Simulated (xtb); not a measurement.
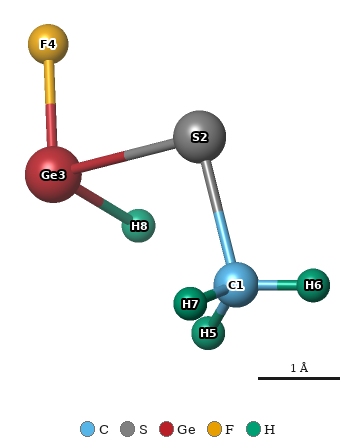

The input geometry (ball-and-stick view, seen at a tilt; atoms are numbered from 1 in the order of the input). Sticks mark near contacts. Bond lengths as drawn: C–H 0.96 to 1.09 Å, C–S 1.93 Å, F–Ge 1.79 Å, Ge–H 1.77 Å and Ge–S 2.40 Å.

# CH4FGeS: property calculation

- system: CH4FGeS, multiplicity 2, SMILES C[S][GeH][F]
- method: GFN1-xTB (xtb 6.7.1)

**The input (mol.sdf)**
```

     RDKit          3D

  8  7  0  0  0  0  0  0  0  0999 V2000
   -0.1856    1.4266   -0.3545 C   0  0  0  0  0  0  0  0  0  0  0  0
   -0.9244    0.1071    0.8489 S   0  0  0  0  0  0  0  0  0  0  0  0
    0.8225   -1.5243    0.6444 Ge  0  0  0  0  0  3  0  0  0  0  0  0
   -0.0890   -2.9044    1.3175 F   0  0  0  0  0  0  0  0  0  0  0  0
    0.4665    0.8787   -1.0325 H   0  0  0  0  0  0  0  0  0  0  0  0
   -0.9394    1.8099   -0.7989 H   0  0  0  0  0  0  0  0  0  0  0  0
    0.3952    2.0720    0.2588 H   0  0  0  0  0  0  0  0  0  0  0  0
    0.3871   -1.9616   -1.0101 H   0  0  0  0  0  0  0  0  0  0  0  0
  2  1  1  0
  3  2  1  0
  4  3  1  0
  5  1  1  0
  6  1  1  0
  7  1  1  0
  8  3  1  0
M  RAD  1   3   2
M  END
$$$$
```

Run on 1 thread of Intel Xeon (Granite Rapids), 128 GiB of memory available, shared host.

Run as:
```bash
xtb mol.sdf --gfn 1 --uhf 1 --json --fod -P 1 | tee run.log
```

**What the program printed**
```
* xtb version 6.7.1
   ID    Z sym.   atoms
    1    6 C      1
    2   16 S      2
    3   32 Ge     3
    4    9 F      4
    5    1 H      5-8

           -------------------------------------------------
          |                Calculation Setup                |
           -------------------------------------------------

          program call               : xtb mol.sdf --gfn 1 --uhf 1 --json --fod -P 1
          coordinate file            : mol.sdf
          omp threads                :                     1

           -------------------------------------------------
          |                 G F N 1 - x T B                 |
           -------------------------------------------------

      * Hamiltonian:
        H0-scaling (s, p, d)           1.850000    2.250000    2.000000
        zeta-weighting                 0.000000
      * Dispersion:
        s8                             2.400000
        a1                             0.630000
        a2                             5.000000
        s9                             0.000000
      * Repulsion:
        kExp                           1.500000
        rExp                           1.000000
      * Coulomb:
        alpha                          2.000000
        third order                    atomic
        anisotropic                    false
      * Halogen bond correction:
        rad-scale                      1.300000
        damping                        0.440000

          ...................................................
          :                      SETUP                      :
          :.................................................:
          :  # basis functions                  36          :
          :  # atomic orbitals                  34          :
          :  # shells                           18          :
          :  # electrons                        25          :
          :  # halogen bonds                     0          :
          :  max. iterations                   250          :
          :  Hamiltonian                  GFN1-xTB          :
          :  restarted?                      false          :
          :  GBSA solvation                  false          :
          :  PC potential                    false          :
          :  electronic temp.         5000.0000000     K    :
          :  accuracy                    1.0000000          :
          :  -> integral cutoff          0.2500000E+02      :
          :  -> integral neglect         0.1000000E-07      :
          :  -> SCF convergence          0.1000000E-05 Eh   :
          :  -> wf. convergence          0.2000000E-04 e    :
          :  Broyden damping             0.4000000          :
          :  net charge                          0          :
          :  unpaired electrons                  1          :
          ...................................................

 iter      E             dE          RMSdq      gap      omega  full diag
   1    -14.7546504 -0.147547E+02  0.583E+00    4.44       0.0  T
   2    -14.7079786  0.466718E-01  0.447E+00    2.93       1.0  T
   3    -14.7183477 -0.103691E-01  0.348E+00    4.21       1.0  T
   4    -14.8365992 -0.118251E+00  0.610E-01    3.84       1.0  T
   5    -14.8371935 -0.594306E-03  0.282E-01    4.01       1.0  T
   6    -14.8387556 -0.156214E-02  0.763E-02    3.94       1.0  T
   7    -14.8388411 -0.854441E-04  0.181E-02    3.95       2.0  T
   8    -14.8388415 -0.440551E-06  0.440E-03    3.95       8.0  T
   9    -14.8388417 -0.180837E-06  0.982E-04    3.95      36.0  T
  10    -14.8388417 -0.740299E-08  0.341E-04    3.95     103.7  T
  11    -14.8388417 -0.790040E-09  0.101E-04    3.95     349.7  T
  12    -14.8388417 -0.552660E-10  0.192E-05    3.95    1840.4  T

   *** convergence criteria satisfied after 12 iterations ***

         #    Occupation            Energy/Eh            Energy/eV
      -------------------------------------------------------------
         1        2.0000           -0.8628763             -23.4801
       ...           ...                  ...                  ...
         7        1.9984           -0.4997766             -13.5996
         8        1.9971           -0.4899941             -13.3334
         9        1.9963           -0.4860321             -13.2256
        10        1.9915           -0.4728470             -12.8668
        11        1.9253           -0.4372471             -11.8981
        12        1.8072           -0.4201017             -11.4315
        13        1.2724           -0.3826040             -10.4112 (HOMO)
        14        0.0098           -0.2374811              -6.4622 (LUMO)
        15        0.0015           -0.2075206              -5.6469
        16        0.0005           -0.1915008              -5.2110
        17        0.0000           -0.1443634              -3.9283
        18        0.0000           -0.1294190              -3.5217
       ...           ...                  ...                  ...
        34                          0.7108806              19.3440
      -------------------------------------------------------------
                  HL-Gap            0.1451229 Eh            3.9490 eV
             Fermi-level           -0.3539552 Eh           -9.6316 eV

 SCC (total)                   0 d,  0 h,  0 min,  0.005 sec
 SCC setup                      ...        0 min,  0.000 sec (  0.904%)
 Dispersion                     ...        0 min,  0.000 sec (  0.400%)
 classical contributions        ...        0 min,  0.000 sec (  0.166%)
 integral evaluation            ...        0 min,  0.001 sec ( 25.334%)
 iterations                     ...        0 min,  0.002 sec ( 31.099%)
 molecular gradient             ...        0 min,  0.002 sec ( 40.588%)
 printout                       ...        0 min,  0.000 sec (  1.427%)

         :::::::::::::::::::::::::::::::::::::::::::::::::::::
         ::                     SUMMARY                     ::
         :::::::::::::::::::::::::::::::::::::::::::::::::::::
         :: total energy             -14.750372838254 Eh    ::
         :: gradient norm              0.204242377362 Eh/a0 ::
         :: HOMO-LUMO gap              3.948995062185 eV    ::
         ::.................................................::
         :: SCC energy               -14.838841710651 Eh    ::
         :: -> electrostatic           0.033990508903 Eh    ::
         :: repulsion energy           0.091015999656 Eh    ::
         :: dispersion energy         -0.002547127259 Eh    ::
         :: halogen bond corr.         0.000000000000 Eh    ::
         :: add. restraining           0.000000000000 Eh    ::
         :: total charge               0.000000000000 e     ::
         :::::::::::::::::::::::::::::::::::::::::::::::::::::

           -------------------------------------------------
          |                Property Printout                |
           -------------------------------------------------

    * Orbital Energies and Occupations

         #    Occupation            Energy/Eh            Energy/eV
      -------------------------------------------------------------
         1        2.0000           -0.8628763             -23.4801
         2        2.0000           -0.7675997             -20.8875
         3        2.0000           -0.6498977             -17.6846
         4        2.0000           -0.5689823             -15.4828
         5        1.9999           -0.5509232             -14.9914
         6        1.9999           -0.5407015             -14.7132
         7        1.9984           -0.4997766             -13.5996
         8        1.9971           -0.4899941             -13.3334
         9        1.9963           -0.4860321             -13.2256
        10        1.9915           -0.4728470             -12.8668
        11        1.9253           -0.4372471             -11.8981
        12        1.8072           -0.4201017             -11.4315
        13        1.2724           -0.3826040             -10.4112 (HOMO)
        14        0.0098           -0.2374811              -6.4622 (LUMO)
        15        0.0015           -0.2075206              -5.6469
        16        0.0005           -0.1915008              -5.2110
        17        0.0000           -0.1443634              -3.9283
        18        0.0000           -0.1294190              -3.5217
        19        0.0000           -0.1135891              -3.0909
        20        0.0000           -0.1037678              -2.8237
        21        0.0000           -0.0744853              -2.0268
        22                         -0.0526904              -1.4338
        23                         -0.0507759              -1.3817
        24                         -0.0360298              -0.9804
       ...                                ...                  ...
        34                          0.7108806              19.3440
      -------------------------------------------------------------
                  HL-Gap            0.1451229 Eh            3.9490 eV
             Fermi-level           -0.3539552 Eh           -9.6316 eV

  Mulliken/CM5 charges         n(s)   n(p)   n(d)
     1C    -0.04097 -0.19799   1.020  3.021  0.000
     2S    -0.09333 -0.11643   1.970  4.125 -0.001
     3Ge    0.42494  0.39694   1.630  1.601  0.345
     4F    -0.34574 -0.35457   1.852  5.494  0.000
     5H     0.03511  0.08888   0.965  0.000  0.000
     6H     0.05368  0.12558   0.946  0.000  0.000
     7H     0.03834  0.09403   0.962  0.000  0.000
     8H    -0.07203 -0.03645   1.072  0.000  0.000

NFOD :     0.5896

 Loewdin FODpop      n(s)   n(p)   n(d)
     1C     0.0093   0.001  0.008  0.000
     2S     0.2398   0.000  0.237  0.003
     3Ge    0.2212   0.054  0.138  0.029
     4F     0.0422   0.000  0.042  0.000
     5H     0.0035   0.003  0.000  0.000
     6H     0.0023   0.002  0.000  0.000
     7H     0.0048   0.005  0.000  0.000
     8H     0.0665   0.067  0.000  0.000

Wiberg/Mayer (AO) data.
largest (>0.10) Wiberg bond orders for each atom

 ---------------------------------------------------------------------------
     #   Z sym  total        # sym  WBO       # sym  WBO       # sym  WBO
 ---------------------------------------------------------------------------
     1   6 C    3.965 --     6 H    0.997     7 H    0.995     5 H    0.992
                             2 S    0.968
     2  16 S    2.004 --     1 C    0.968     3 Ge   0.964
     3  32 Ge   2.781 --     4 F    0.995     2 S    0.964     8 H    0.816
     4   9 F    1.056 --     3 Ge   0.995
     5   1 H    1.004 --     1 C    0.992
     6   1 H    1.009 --     1 C    0.997
     7   1 H    1.006 --     1 C    0.995
     8   1 H    0.877 --     3 Ge   0.816
 ---------------------------------------------------------------------------

 dipole moment from electron density (au)
     X       Y       Z
   0.8531   1.2957  -0.3952  total (Debye):    4.069

 cube_pthr     :   0.050
 cube_step     :   0.400
 cube_boundoffset     :   3.000
 non-zero P (%):   1.652   nmat:      11
 Grid Boundaries (x y z) :
   4.5542997375003118        6.9155125302135527        5.4897141691874296
  -4.7752087214684416       -8.4885205563476056       -4.9511422236706046
 Total # of points       25272
 writing fod.cub
 N    (numint) :  0.456
cpu  time for cube

           -------------------------------------------------
          | TOTAL ENERGY              -14.750372838254 Eh   |
          | GRADIENT NORM               0.204242377362 Eh/α |
          | HOMO-LUMO GAP               3.948995062185 eV   |
           -------------------------------------------------

------------------------------------------------------------------------
------------------------------------------------------------------------
 total:
 *  cpu-time:     0 d,  0 h,  0 min,  0.056 sec
 * ratio c/w:     1.000 speedup
 SCF:
 *  cpu-time:     0 d,  0 h,  0 min,  0.005 sec
 * ratio c/w:     1.000 speedup
```

**File fod**
```
0.00932191
    0.23978850
    0.22120156
    0.04223370
    0.00349869
    0.00225969
    0.00479597
    0.06653939
```

**Standard error**
```
normal termination of xtb
```

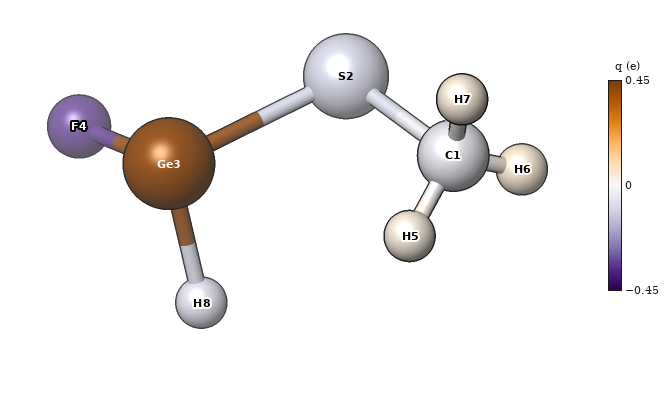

Mulliken charges, as the colour of each atom (ball-and-stick view, seen at a tilt; atoms are numbered from 1 in the order of the input). By element: C −0.04, S −0.09, Ge +0.42, F −0.35 and H −0.07 to +0.05 e.

**Summary**

| quantity | value |
| --- | --- |
| outcome | converged |
| electrons treated | 25 |
| total energy | −14.750373 hartree |
| dispersion energy | −0.002547 hartree |
| basis functions | 36 |
| dipole moment | 4.07 D |
| peak memory | 0.07 GiB |
